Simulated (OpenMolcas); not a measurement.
**Cm⁶⁺: multiconfigurational calculation**

Cm⁶⁺. Computed at this level: state-averaged SS-CASPT2, IPEA shift 0.1, sigma1 shift 0.05 hartree, closed shells 6s 6p correlated, active space 4 electrons in the shell 5f, basis ANO-RCC-VTZP, DKH2 scalar Hamiltonian, spin-orbit coupling by RASSI with atomic mean-field integrals (OpenMolcas).

### Output (extracts)
```
--- CASPT2 ---
Orbital specifications:
      -----------------------

      Symmetry species                           1   2
                                                ag  au
      Frozen orbitals                           20  19
      Inactive orbitals                          1   3
      Active orbitals                            0   7
      Secondary orbitals                        36  34
      Deleted orbitals                           0   0
      Number of basis functions                 57  63
Type of calculation                        SS-CASPT2
      Fock operator                              state-specific
      IPEA shift                                 0.10
      Real shift                                 0.00
      Imaginary shift                            0.00
      Sigma^1 regularizer                        0.05
      The input orbitals will be transformed to quasi-canonical
Reference energy:      -31183.9917332447
      E2 (Non-variational):      -0.3285229532
      Shift correction:          -0.0000000139
      E2 (Variational):          -0.3285229671
      Total energy:          -31184.3202562118
      Residual norm:              0.0000005096
      Reference weight:           0.93931
      Contributions to the CASPT2 correlation energy
      Active & Virtual Only:         -0.0302054070
      One Inactive Excited:          -0.1477295731
      Two Inactive Excited:          -0.1505879731
Reference energy:      -31183.9917332447
      E2 (Non-variational):      -0.3278838131
      Shift correction:          -0.0000000150
      E2 (Variational):          -0.3278838281
      Total energy:          -31184.3196170728
      Residual norm:              0.0000006175
      Reference weight:           0.93960
      Contributions to the CASPT2 correlation energy
      Active & Virtual Only:         -0.0301152048
      One Inactive Excited:          -0.1472889400
      Two Inactive Excited:          -0.1504796683
::    CASPT2 Root  1     Total energy: -31184.32025621
::    CASPT2 Root  2     Total energy: -31184.31961707
::    CASPT2 Root  3     Total energy: -31184.31964485
::    CASPT2 Root  4     Total energy: -31184.31986295
::    CASPT2 Root  5     Total energy: -31184.31981434
::    CASPT2 Root  6     Total energy: -31184.31844488
::    CASPT2 Root  7     Total energy: -31184.31974280
::    CASPT2 Root  8     Total energy: -31184.31931596
::    CASPT2 Root  9     Total energy: -31184.32053708
::    CASPT2 Root 10     Total energy: -31184.31864545
::    CASPT2 Root 11     Total energy: -31184.31938025
::    CASPT2 Root 12     Total energy: -31184.31969578
::    CASPT2 Root 13     Total energy: -31184.32001958
::    CASPT2 Root 14     Total energy: -31184.27572284
::    CASPT2 Root 15     Total energy: -31184.27598179
::    CASPT2 Root 16     Total energy: -31184.27617335
::    CASPT2 Root 17     Total energy: -31184.27602558
::    CASPT2 Root 18     Total energy: -31184.27638773
::    CASPT2 Root 19     Total energy: -31184.27683112
::    CASPT2 Root 20     Total energy: -31184.27576456
::    CASPT2 Root 21     Total energy: -31184.27676596
::    CASPT2 Root 22     Total energy: -31184.24781170
::    CASPT2 Root 23     Total energy: -31184.24733333
::    CASPT2 Root 24     Total energy: -31184.24707883
::    CASPT2 Root 25     Total energy: -31184.24691264
::    CASPT2 Root 26     Total energy: -31184.24695615
::    CASPT2 Root 27     Total energy: -31184.24714879
::    CASPT2 Root 28     Total energy: -31184.24681416
::    CASPT2 Root 29     Total energy: -31184.24734032
::    CASPT2 Root 30     Total energy: -31184.24695177
--- CASPT2 ---
Orbital specifications:
      -----------------------

      Symmetry species                           1   2
                                                ag  au
      Frozen orbitals                           20  19
      Inactive orbitals                          1   3
      Active orbitals                            0   7
      Secondary orbitals                        36  34
      Deleted orbitals                           0   0
      Number of basis functions                 57  63
Type of calculation                        SS-CASPT2
      Fock operator                              state-specific
      IPEA shift                                 0.10
      Real shift                                 0.00
      Imaginary shift                            0.00
      Sigma^1 regularizer                        0.05
      The input orbitals will be transformed to quasi-canonical
Reference energy:      -31183.9145855988
      E2 (Non-variational):      -0.3340334955
      Shift correction:          -0.0000000246
      E2 (Variational):          -0.3340335201
      Total energy:          -31184.2486191189
      Residual norm:              0.0000007250
      Reference weight:           0.93738
      Contributions to the CASPT2 correlation energy
      Active & Virtual Only:         -0.0339639447
      One Inactive Excited:          -0.1491509350
      Two Inactive Excited:          -0.1509186158
Reference energy:      -31183.9145855988
      E2 (Non-variational):      -0.3341438054
      Shift correction:          -0.0000000263
      E2 (Variational):          -0.3341438317
      Total energy:          -31184.2487294305
      Residual norm:              0.0000007319
      Reference weight:           0.93729
      Contributions to the CASPT2 correlation energy
      Active & Virtual Only:         -0.0340133697
      One Inactive Excited:          -0.1492103352
      Two Inactive Excited:          -0.1509201005
::    CASPT2 Root  1     Total energy: -31184.24861912
::    CASPT2 Root  2     Total energy: -31184.24872943
::    CASPT2 Root  3     Total energy: -31184.24857084
::    CASPT2 Root  4     Total energy: -31184.24856508
::    CASPT2 Root  5     Total energy: -31184.24857231
::    CASPT2 Root  6     Total energy: -31184.24859082
::    CASPT2 Root  7     Total energy: -31184.24859710
::    CASPT2 Root  8     Total energy: -31184.24857985
::    CASPT2 Root  9     Total energy: -31184.24861139
::    CASPT2 Root 10     Total energy: -31184.24858238
::    CASPT2 Root 11     Total energy: -31184.24859711
::    CASPT2 Root 12     Total energy: -31184.24862102
::    CASPT2 Root 13     Total energy: -31184.24858532
::    CASPT2 Root 14     Total energy: -31184.24858077
::    CASPT2 Root 15     Total energy: -31184.24866239
::    CASPT2 Root 16     Total energy: -31184.23767514
::    CASPT2 Root 17     Total energy: -31184.23774664
::    CASPT2 Root 18     Total energy: -31184.23768292
::    CASPT2 Root 19     Total energy: -31184.23770289
::    CASPT2 Root 20     Total energy: -31184.23766572
::    CASPT2 Root 21     Total energy: -31184.23768025
::    CASPT2 Root 22     Total energy: -31184.23768362
::    CASPT2 Root 23     Total energy: -31184.23768645
::    CASPT2 Root 24     Total energy: -31184.23769822
::    CASPT2 Root 25     Total energy: -31184.23774838
::    CASPT2 Root 26     Total energy: -31184.23775358
::    CASPT2 Root 27     Total energy: -31184.23176155
::    CASPT2 Root 28     Total energy: -31184.23192054
::    CASPT2 Root 29     Total energy: -31184.23188463
::    CASPT2 Root 30     Total energy: -31184.23176928
--- CASPT2 ---
Orbital specifications:
      -----------------------

      Symmetry species                           1   2
                                                ag  au
      Frozen orbitals                           20  19
      Inactive orbitals                          1   3
      Active orbitals                            0   7
      Secondary orbitals                        36  34
      Deleted orbitals                           0   0
      Number of basis functions                 57  63
Type of calculation                        SS-CASPT2
      Fock operator                              state-specific
      IPEA shift                                 0.10
      Real shift                                 0.00
      Imaginary shift                            0.00
      Sigma^1 regularizer                        0.05
      The input orbitals will be transformed to quasi-canonical
Reference energy:      -31183.8679189826
      E2 (Non-variational):      -0.3341963908
      Shift correction:          -0.0000000272
      E2 (Variational):          -0.3341964180
      Total energy:          -31184.2021154007
      Residual norm:              0.0000008844
      Reference weight:           0.93691
      Contributions to the CASPT2 correlation energy
      Active & Virtual Only:         -0.0345483664
      One Inactive Excited:          -0.1489997100
      Two Inactive Excited:          -0.1506483144
Reference energy:      -31183.8679189826
      E2 (Non-variational):      -0.3342356596
      Shift correction:          -0.0000000263
      E2 (Variational):          -0.3342356859
      Total energy:          -31184.2021546686
      Residual norm:              0.0000008756
      Reference weight:           0.93692
      Contributions to the CASPT2 correlation energy
      Active & Virtual Only:         -0.0345782477
      One Inactive Excited:          -0.1490004130
      Two Inactive Excited:          -0.1506569990
::    CASPT2 Root  1     Total energy: -31184.20211540
::    CASPT2 Root  2     Total energy: -31184.20215467
::    CASPT2 Root  3     Total energy: -31184.20207343
::    CASPT2 Root  4     Total energy: -31184.20234625
::    CASPT2 Root  5     Total energy: -31184.20197288
::    CASPT2 Root  6     Total energy: -31184.20207352
::    CASPT2 Root  7     Total energy: -31184.20196484
::    CASPT2 Root  8     Total energy: -31184.20252539
::    CASPT2 Root  9     Total energy: -31184.20208083
::    CASPT2 Root 10     Total energy: -31184.20211477
::    CASPT2 Root 11     Total energy: -31184.20188571
::    CASPT2 Root 12     Total energy: -31184.20220006
::    CASPT2 Root 13     Total energy: -31184.20237178
::    CASPT2 Root 14     Total energy: -31184.20180829
::    CASPT2 Root 15     Total energy: -31184.20213901
::    CASPT2 Root 16     Total energy: -31184.20200297
::    CASPT2 Root 17     Total energy: -31184.20189791
::    CASPT2 Root 18     Total energy: -31184.20324238
::    CASPT2 Root 19     Total energy: -31184.20323890
::    CASPT2 Root 20     Total energy: -31184.20322009
::    CASPT2 Root 21     Total energy: -31184.20325180
::    CASPT2 Root 22     Total energy: -31184.20323354
::    CASPT2 Root 23     Total energy: -31184.19324785
::    CASPT2 Root 24     Total energy: -31184.19302532
::    CASPT2 Root 25     Total energy: -31184.19281720
::    CASPT2 Root 26     Total energy: -31184.19315341
::    CASPT2 Root 27     Total energy: -31184.19293861
::    CASPT2 Root 28     Total energy: -31184.19286999
::    CASPT2 Root 29     Total energy: -31184.19293927
::    CASPT2 Root 30     Total energy: -31184.19339804
```

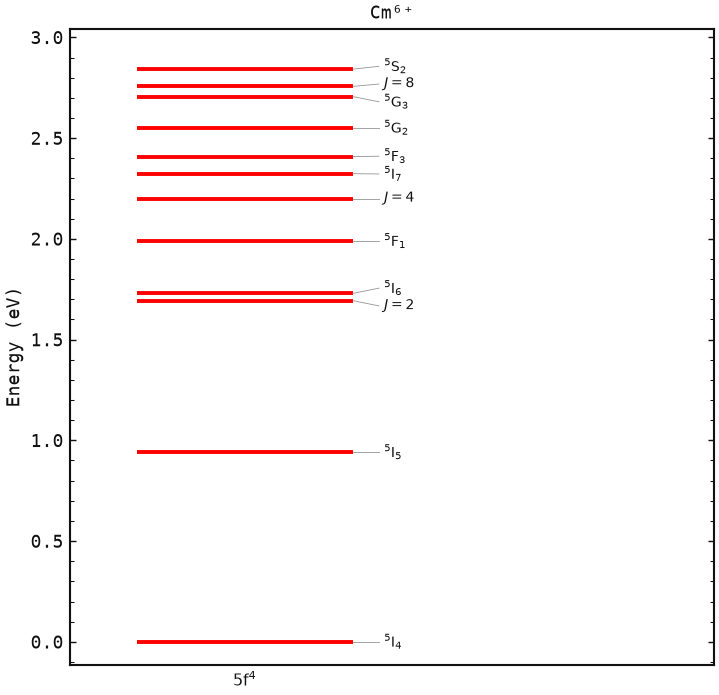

*Level diagram of Cm VII (Cm⁶⁺).*

The lowest level is 5f⁴ ⁵I₄. The first excited level, 5f⁴ ⁵I₅, lies at 0.941 eV. All levels drawn have even parity, so no electric dipole line joins them. The leading LS term holds 62 % of a level on average, 76 % of the ground level. The ground level has g = 0.657. Spin-orbit coupling puts the ground level 2.43 eV below the lowest spin-free term.

```csv
Configuration,Level,E (eV)
5f⁴,⁵I₄,0
5f⁴,⁵I₅,0.9409
5f⁴,"J = 2 (even, mixed)",1.693
5f⁴,⁵I₆,1.729
5f⁴,⁵F₁,1.989
5f⁴,"J = 4 (even, mixed)",2.200
5f⁴,⁵I₇,2.324
5f⁴,⁵F₃,2.408
5f⁴,⁵G₂,2.551
5f⁴,⁵G₃,2.706
5f⁴,"J = 8 (even, mixed)",2.757
5f⁴,⁵S₂,2.842
```

### Input file
```
&GATEWAY
Coord
1

Cm 0.0 0.0 0.0
Basis=ANO-RCC-VTZP
Group=XYZ
NoMove
AngMom=0.0 0.0 0.0
AMFI
&SEWARD
&RASSCF
FileOrb=start.orb
Symmetry=1
Spin=5
nActEl=4 0 0
Inactive=21 22
Ras2=0 7
CIRoot=35 35 1
SDav=35
CIMx=300
Iter=120 100
PrWF=0.3
OrbListing=Nothing
MaxOrb=0
Atom
>>> COPY $Project.JobIph JOB001
&RASSCF
FileOrb=start.orb
Symmetry=1
Spin=3
nActEl=4 0 0
Inactive=21 22
Ras2=0 7
CIRoot=132 132 1
SDav=210
CIMx=300
Iter=120 100
PrWF=0.3
OrbListing=Nothing
MaxOrb=0
Atom
CIOnly
>>> COPY $Project.JobIph JOB002
&RASSCF
FileOrb=start.orb
Symmetry=1
Spin=1
nActEl=4 0 0
Inactive=21 22
Ras2=0 7
CIRoot=132 132 1
SDav=196
CIMx=300
Iter=120 100
PrWF=0.3
OrbListing=Nothing
MaxOrb=0
Atom
CIOnly
>>> COPY $Project.JobIph JOB003
&RASSI
NrOfJobIphs=3 35 106 55
1 2 3 4 5 6 7 8 9 10 11 12 13 14 15 16 17 18 19 20 21 22 23 24 25 26 27
28 29 30 31 32 33 34 35
1 2 3 4 5 6 7 8 9 10 11 12 13 14 15 16 17 18 19 20 21 22 23 24 25 26 27
28 29 30 31 32 33 34 35 36 37 38 39 40 41 42 43 44 45 46 47 48 49 50 51
52 53 54 55 56 57 58 59 60 61 62 63 64 65 66 67 68 69 70 71 72 73 74 75
76 77 78 79 80 81 82 83 84 85 86 87 88 89 90 91 92 93 94 95 96 97 98 99
100 101 102 103 104 105 106
1 2 3 4 5 6 7 8 9 10 11 12 13 14 15 16 17 18 19 20 21 22 23 24 25 26 27
28 29 30 31 32 33 34 35 36 37 38 39 40 41 42 43 44 45 46 47 48 49 50 51
52 53 54 55
IphNames
JOB001
JOB002
JOB003
EJob
SpinOrbit
DIPRint=1.0
SOCoupling=1000.0
Subsets=2
Property=9
'ANGMOM' 1 'ANGMOM' 2 'ANGMOM' 3 'MLTPL  1' 1 'MLTPL  1' 2 'MLTPL  1' 3
'AMFI' 1 'AMFI' 2 'AMFI' 3
SOProperty=3
'ANGMOM' 1 'ANGMOM' 2 'ANGMOM' 3
>>> COPY JOB001 $Project.JobIph
&CASPT2
Multistate=35 1 2 3 4 5 6 7 8 9 10 11 12 13 14 15 16 17 18 19 20 21 22
23 24 25 26 27 28 29 30 31 32 33 34 35
NoMult
Frozen=20 19
IPEA=0.1
Sig1=0.05
MaxIter=60
WThr=0.0 0.3 0.05
PrWF=0.5
NoMix
>>> COPY JOB002 $Project.JobIph
&CASPT2
Multistate=106 1 2 3 4 5 6 7 8 9 10 11 12 13 14 15 16 17 18 19 20 21 22
23 24 25 26 27 28 29 30 31 32 33 34 35 36 37 38 39 40 41 42 43 44 45 46
47 48 49 50 51 52 53 54 55 56 57 58 59 60 61 62 63 64 65 66 67 68 69 70
71 72 73 74 75 76 77 78 79 80 81 82 83 84 85 86 87 88 89 90 91 92 93 94
95 96 97 98 99 100 101 102 103 104 105 106
NoMult
Frozen=20 19
IPEA=0.1
Sig1=0.05
MaxIter=60
WThr=0.0 0.3 0.05
PrWF=0.5
NoMix
>>> COPY JOB003 $Project.JobIph
&CASPT2
Multistate=55 1 2 3 4 5 6 7 8 9 10 11 12 13 14 15 16 17 18 19 20 21 22
23 24 25 26 27 28 29 30 31 32 33 34 35 36 37 38 39 40 41 42 43 44 45 46
47 48 49 50 51 52 53 54 55
NoMult
Frozen=20 19
IPEA=0.1
Sig1=0.05
MaxIter=60
WThr=0.0 0.3 0.05
PrWF=0.5
NoMix
```

The file start.orb holds starting orbitals from an earlier step. A driver script formed the levels outside the program, from RASSI's spin-orbit matrix and the CASPT2 energies (for multi-state variants, the effective Hamiltonian), averaged over the components of each term or state. The log and the time are those of the CASPT2 step.

Launched with:
```bash
OMP_NUM_THREADS=1 MOLCAS_MEM=2252 MOLCAS_PROJECT=a pymolcas a.inp > a.log  # once for each step of the input, in one work folder
```

### Results in brief

| quantity | value |
| --- | --- |
| outcome | converged; degenerate states are split by up to 459 cm⁻¹ |
| lowest level | 5f⁴ ⁵I₄ |
| first excited level | 5f⁴ ⁵I₅, 7,589 cm⁻¹ |
| energy of the lowest spin-free term | −31184.31961 hartree |
| energy of the lowest spin-orbit level | −31184.40888 hartree |
| CASPT2 correlation energy | −0.3279 hartree |
| largest spread among components of a term | 459.2 cm⁻¹ |
| lowest reference weight | 0.926 |
| hardware | 1 thread of Arm Neoverse V2, 24 GiB of memory available, shared host |
| wall time | 2.3 min |

### Notes

The components of ⁵I, which symmetry makes degenerate, are split by 459 cm⁻¹ in CASPT2, and those of 10 more by over 50 cm⁻¹. This is an artefact; the levels of such states rest on averages and are uncertain by about as much. Caveats: only configurations of the active space are included; spin-free states above about 39,000 cm⁻¹ are left out of the spin-orbit step.
